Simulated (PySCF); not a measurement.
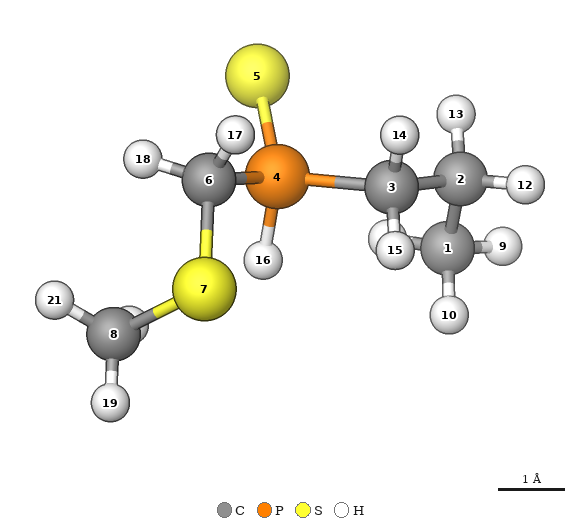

This is the input geometry for a relaxation of C5H13PS2. The picture is a ball-and-stick view, seen from a free direction.

The start comes from GFN2-xTB. Its atoms were then displaced at random by about 0.01 Å.

The calculation used PySCF 2.14.0, density-fitted response routines, PBE0-D3(BJ)/def2-SVP geometry optimisation, gas phase.

```xyz
21

C    -2.4858    1.2092   -0.3940
C    -2.5192   -0.0951    0.3464
C    -1.1317   -0.4904    0.7859
P     0.0500   -0.6700   -0.6470
S    -0.6077   -1.7451   -2.1373
C     1.5788   -1.2697    0.1251
S     2.4209    0.0117    1.1118
C     3.4063    0.7772   -0.2175
H    -3.5221    1.5482   -0.6207
H    -2.0436    2.0126    0.2117
H    -1.9620    1.1262   -1.3242
H    -3.1559   -0.0245    1.2320
H    -2.9376   -0.8593   -0.3181
H    -1.1502   -1.4611    1.3013
H    -0.6868    0.2358    1.4814
H     0.3694    0.6649   -0.9217
H     1.3450   -2.0969    0.7901
H     2.2557   -1.6263   -0.6409
H     3.8434    1.6575    0.2044
H     2.7172    1.0413   -1.0398
H     4.1448    0.0759   -0.5433
```

### What does the optimiser find from here?

The atom that moves furthest after the best rigid fit is H20 (0.42 Å). By element the largest moves are H 0.42 Å, S 0.28 Å, C 0.19 Å, P 0.13 Å. Near-neighbour distances that change, for instance: C3–P4 1.866 → 1.829 Å, C1–H11 1.071 → 1.102 Å, P4–H16 1.400 → 1.426 Å, P4–C6 1.815 → 1.838 Å. Bond angles that change, for instance: S7–C8–H20 107.8° → 112.3°, C1–C2–C3 110.6° → 114.1°, H19–C8–H21 112.2° → 108.7°. The energy falls by 0.176 eV in 6 geometry steps. Cost: 2.2 min on 1 thread of Arm Neoverse V2, on a shared host.

The structure at the end:

```xyz
21

C    -2.5253    1.2567   -0.4441
C    -2.4563   -0.0208    0.3775
C    -1.0415   -0.4386    0.7618
P     0.0313   -0.7903   -0.6772
S    -0.7104   -1.9822   -2.0261
C     1.6133   -1.3703    0.0571
S     2.4354   -0.1821    1.1443
C     3.2890    0.8381   -0.0764
H    -3.5690    1.5572   -0.6177
H    -2.0156    2.0944    0.0594
H    -2.0618    1.1179   -1.4343
H    -3.0420    0.0928    1.3047
H    -2.9181   -0.8468   -0.1883
H    -1.0594   -1.3717    1.3494
H    -0.5244    0.3260    1.3664
H     0.3939    0.5122   -1.1299
H     1.3793   -2.2683    0.6505
H     2.2713   -1.6908   -0.7663
H     3.8317    1.6088    0.4886
H     2.5918    1.3370   -0.7644
H     4.0157    0.2429   -0.6495
```

After the run, drawn alike:

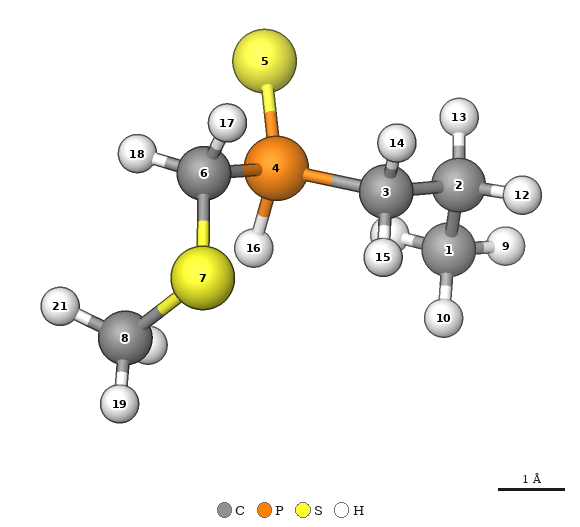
